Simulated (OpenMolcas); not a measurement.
Excited-state calculation of CH₃NS (part 1 of 3)

- system: CH₃NS, SMILES N=CS
- method: CASPT2/ANO-L-VDZP (OpenMolcas 26.06)

The geometry comes from this level: GFN2-xTB.

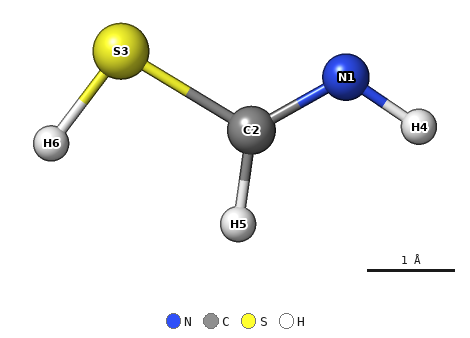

*The input geometry (ball-and-stick view, seen on its broad side; atoms are numbered from 1 in the order of the input).*

**Input file**
```
>>> EXPORT MOLCAS_PRINT=2
&GATEWAY
Coord
6
bohr
N     -1.93250952    -1.26294176    -1.15925249
C     -0.17103911     0.03382610    -0.26210501
S      1.23818635    -0.89227198     2.59070113
H     -2.68560318    -0.64742017    -2.81057077
H      0.65841838     1.75727522    -1.05280422
H      2.89254709     1.01151370     2.69403136
Basis=ANO-L-VDZP
Group=NoSym
&SEWARD
&RASSCF
FileOrb=$CurrDir/step2.RasOrb
Spin=1
Nactel=2 0 0
Inactive=15
Ras2=2
CIRoot=3 3 1
OrbListing=Nothing
OrbAppear=Compact
&CASPT2
Multistate=all
Imaginary=0.2
&RASSI
NrOfJobIphs=1 all
IphNames
JOBMIX
EJob
```

Run on 1 thread of Arm Neoverse V1, 24 GiB of memory available, shared host.

Command:
```bash
export MOLCAS_MEM=1860
pymolcas step3.input > step3.log
```

**Output**
```
--- Start Module: gateway ---

                                              &GATEWAY

                       available to each process: 1.9 GB of memory, 1 thread

++    Symmetry information:
      ---------------------

                    Character Table for C1

                             E
                    a        1  x, y, xy, Rz, z, xz, Ry, yz, Rx, I
--

++    Basis set information:
      ----------------------

      Basis set label: N.ANO-L...3S2P1D.

      Electronic valence basis set:
      ------------------
      Associated Effective Charge   7.000000 au
      Associated Actual Charge      7.000000 au
      Nuclear Model: Point charge

      Shell  nPrim  nBasis  Cartesian Spherical Contaminant
         s      14       3        X
         p       9       2        X
         d       4       1                 X

      Basis set label: C.ANO-L...3S2P1D.

      Electronic valence basis set:
      ------------------
      Associated Effective Charge   6.000000 au
      Associated Actual Charge      6.000000 au
      Nuclear Model: Point charge

      Shell  nPrim  nBasis  Cartesian Spherical Contaminant
         s      14       3        X
         p       9       2        X
         d       4       1                 X

      Basis set label: S.ANO-L...4S3P1D.

      Electronic valence basis set:
      ------------------
      Associated Effective Charge  16.000000 au
      Associated Actual Charge     16.000000 au
      Nuclear Model: Point charge

      Shell  nPrim  nBasis  Cartesian Spherical Contaminant
         s      17       4        X
         p      12       3        X
         d       5       1                 X

      Basis set label: H.ANO-L...2S1P.

      Electronic valence basis set:
      ------------------
      Associated Effective Charge   1.000000 au
      Associated Actual Charge      1.000000 au
      Nuclear Model: Point charge

      Shell  nPrim  nBasis  Cartesian Spherical Contaminant
         s       8       2        X
         p       4       1        X
--

++    Molecular structure info:
      -------------------------

                    ************************************************
                    **** Cartesian Coordinates / bohr, angstrom ****
                    ************************************************

     Center  Label                x              y              z                     x              y              z
        1      N1              -1.932510      -1.262942      -1.159252             -1.022640      -0.668320      -0.613450
        2      C2              -0.171039       0.033826      -0.262105             -0.090510       0.017900      -0.138700
        3      S3               1.238186      -0.892272       2.590701              0.655220      -0.472170       1.370940
        4      H4              -2.685603      -0.647420      -2.810571             -1.421160      -0.342600      -1.487290
        5      H5               0.658418       1.757275      -1.052804              0.348420       0.929910      -0.557120
        6      H6               2.892547       1.011514       2.694031              1.530670       0.535270       1.425620

                    ***************************************
                    *    InterNuclear Distances / bohr    *
                    ***************************************

               1 N1            2 C2            3 S3            4 H4            5 H5            6 H6
    1 N1       0.000000
    2 C2       2.364161        0.000000
    3 S3       4.924719        3.313922        0.000000
    4 H4       1.916473        3.644421        6.680555        0.000000
    5 H5       3.980697        2.069657        4.542176        4.478257        0.000000
    6 H6       6.580434        4.368086        2.524279        8.010522        4.425638        0.000000

                    *******************************************
                    *    InterNuclear Distances / angstrom    *
                    *******************************************

               1 N1            2 C2            3 S3            4 H4            5 H5            6 H6
    1 N1       0.000000
    2 C2       1.251060        0.000000
    3 S3       2.606049        1.753652        0.000000
    4 H4       1.014154        1.928545        3.535197        0.000000
    5 H5       2.106494        1.095216        2.403616        2.369791        0.000000
    6 H6       3.482216        2.311492        1.335791        4.238986        2.341947        0.000000

                    **************************************
                    *    Valence Bond Angles / degree    *
                    **************************************
                          Atom centers                 Phi
                      2 C2       1 N1       4 H4       116.33
                      1 N1       2 C2       5 H5       127.62

           ***************************************************************
           *              Valence Dihedral Angles / degree               *
           ***************************************************************
                    Atom centers                       Phi1     Phi2     Theta
           4 H4       1 N1       2 C2       5 H5        116.33   127.62    -0.13
--

            Nuclear Potential Energy             94.70025465 au

--- Stop Module: gateway /rc=_RC_ALL_IS_WELL_ ---

--- Start Module: seward ---

                                              &SEWARD

                       available to each process: 1.9 GB of memory, 1 thread

               SEWARD will generate:
                  Multipole Moment integrals up to order  2
                  Kinetic Energy integrals
                  Nuclear Attraction integrals (point charge)
                  One-Electron Hamiltonian integrals
                  Velocity integrals
                  Orbital angular momentum around (  0.1860  -0.7159   1.0209 )
                  Velocity quadrupole around (  0.1860  -0.7159   1.0209 )
                  Two-Electron Repulsion integrals

                   Integrals are discarded if absolute value <: 1.00E-14
                   Integral cutoff threshold is set to       <: 1.00E-16

            Nuclear Potential Energy             94.70025465 au

      Basis set specifications :
      Symmetry species         a
      Basis functions           61

--- Stop Module: seward /rc=_RC_ALL_IS_WELL_ ---
--- Module seward spent 3 seconds ---

--- Start Module: rasscf ---

                                              &RASSCF

                       available to each process: 1.9 GB of memory, 1 thread

      Header of the ONEINT file:
      --------------------------

      OrdInt status: non-squared

      Cartesian coordinates in angstrom:
      -----------------------------------------------------
      No.  Label        X            Y            Z
      -----------------------------------------------------
       1   N1        -1.02264000  -0.66832000  -0.61345000
       2   C2        -0.09051000   0.01790000  -0.13870000
       3   S3         0.65522000  -0.47217000   1.37094000
       4   H4        -1.42116000  -0.34260000  -1.48729000
       5   H5         0.34842000   0.92991000  -0.55712000
       6   H6         1.53067000   0.53527000   1.42562000
      -----------------------------------------------------
      Nuclear repulsion energy =   94.70025465

++    Wave function specifications:
      -----------------------------

      Number of closed shell electrons          30
      Number of electrons in active shells       2
      Max number of holes in RAS1 space          0
      Max nr of electrons in RAS3 space          0
      Number of inactive orbitals               15
      Number of active orbitals                  2
      Number of secondary orbitals              44
      Spin quantum number                      0.0
      State symmetry                             1
--

++    Orbital specifications:
      -----------------------

      Symmetry species                           1
                                                 a
      Frozen orbitals                            0
      Inactive orbitals                         15
      Active orbitals                            2
      RAS1 orbitals                              0
      RAS2 orbitals                              2
      RAS3 orbitals                              0
      Secondary orbitals                        44
      Deleted orbitals                           0
      Number of basis functions                 61
--

++    CI expansion specifications:
      ----------------------------

      Number of CSFs                             3
      Number of spin combinations                3
      Number of determinants                     4
      Number of root(s) required                 3
      Root chosen for geometry opt.              3
      CI roots used                              1     2     3
      weights                                0.333 0.333 0.333
      highest root included in the CI            3
      max. size of the explicit Hamiltonian      3
--

++    Optimization specifications:
      ----------------------------

      RASSCF algorithm: Conventional
      Maximum number of macro iterations       200
      Maximum number of SX iterations          100
      Threshold for RASSCF energy            1.000E-08
      Threshold for max MO rotation          1.000E-01
      Threshold for max BLB element          1.000E-04
      Level shift parameter                  5.000E-01
      Make Quasi-Newton update
--

      The MO-coefficients are taken from the file:
      step2.RasOrb
      Title: RASSCF average (pseudo-natural) orbitals

      Total molecular charge    0.00

      ************************************************************************************************************************
      *                                            Wave function control section                                             *
      ************************************************************************************************************************

                                         RASSCF iterations: Energy and convergence statistics
                                         ----------------------------------------------------

          iter iter root      energy       change     param      element    value   shift minimum  type update hh:mm:ss
 Nr of preliminary CI iterations:   1
        1   1    3    0  -491.36197407    0.00E+00   3.44E-06   13  24 1 -2.12E-06   0.28   0.00    SX    NO    0:00:00
        2   1    3    0  -491.36197407   -9.73E-11   3.17E-06   17  19 1  1.79E-06   0.28   0.00    SX    NO    0:00:00
        3   1    3    0  -491.36197407   -4.19E-11   2.84E-06   17  19 1  1.61E-06   0.28   0.00    SX    NO    0:00:00
        4   1    3    0  -491.36197407   -2.39E-11   2.63E-06   17  19 1  1.49E-06   0.28   0.00    SX    NO    0:00:00
      Convergence after  4 iterations
        5   1    3    0  -491.36197407   -1.40E-11   2.63E-06   17  19 1  1.38E-06   0.28   0.00    SX    NO    0:00:00

      ************************************************************************************************************************
                                                      Wave function printout:
                       occupation of active orbitals, and spin coupling of open shells (u,d: Spin up or down)
      ************************************************************************************************************************

      Note: transformation to natural orbitals
      has been made, which may change the order of the CSFs.

      printout of CI-coefficients larger than  0.05 for root  1
      energy=    -491.605544
      conf/sym  11     Coeff  Weight
             1  20   0.84222 0.70934
             2  ud  -0.52072 0.27114
             3  02   0.13970 0.01952

      printout of CI-coefficients larger than  0.05 for root  2
      energy=    -491.390337
      conf/sym  11     Coeff  Weight
             1  20   0.51163 0.26177
             2  ud   0.69027 0.47647
             3  02  -0.51162 0.26176

      printout of CI-coefficients larger than  0.05 for root  3
      energy=    -491.090042
      conf/sym  11     Coeff  Weight
             1  20   0.16998 0.02889
             2  ud   0.50238 0.25238
             3  02   0.84778 0.71873

      Natural orbitals and occupation numbers for root  1
      sym 1:   1.999358   0.000642

      Natural orbitals and occupation numbers for root  2
      sym 1:   1.000018   0.999982

      Natural orbitals and occupation numbers for root  3
      sym 1:   0.000642   1.999358

      ************************************************************************************************************************
      *                                                    Final results                                                     *
      ************************************************************************************************************************

++    Final optimization conditions:
      ------------------------------

      Average CI energy                            -491.36197407
      RASSCF energy for state  3                   -491.09004209
      Super-CI energy                                -0.00000000
      RASSCF energy change                           -0.00000000
      Max change in MO coefficients               1.857E-06
      Max non-diagonal density matrix element     2.628E-06
      Maximum BLB matrix element                  1.378E-06
      (orbital pair  17,  19 in symmetry   1)
      Norm of electronic gradient            1.335E-01
--

      Final state energy(ies):
      ------------------------

::    RASSCF root number  1 Total energy:   -491.60554353
::    RASSCF root number  2 Total energy:   -491.39033659
::    RASSCF root number  3 Total energy:   -491.09004209
      Von Neumann Entropy (Root   1) =  0.00419

      Mulliken population analysis for root number:  1
      -----------------------------------------------

++    Molecular charges:
      ------------------

      Mulliken charges per centre
      ---------------------------

                N1      C2      S3      H4      H5      H6
      Total    7.1624  5.7972 16.0636  0.9756  1.0586  0.9426

      N-E     -0.1624  0.2028 -0.0636  0.0244 -0.0586  0.0574

      Total electronic charge=   32.000000

      Total            charge=   -0.000000
--
```

Timing: the OpenMolcas run behind this (6 atoms in its input) took 7.2 s (wall time) on one thread of Arm Neoverse V1. The machine was shared, so the time is rough.
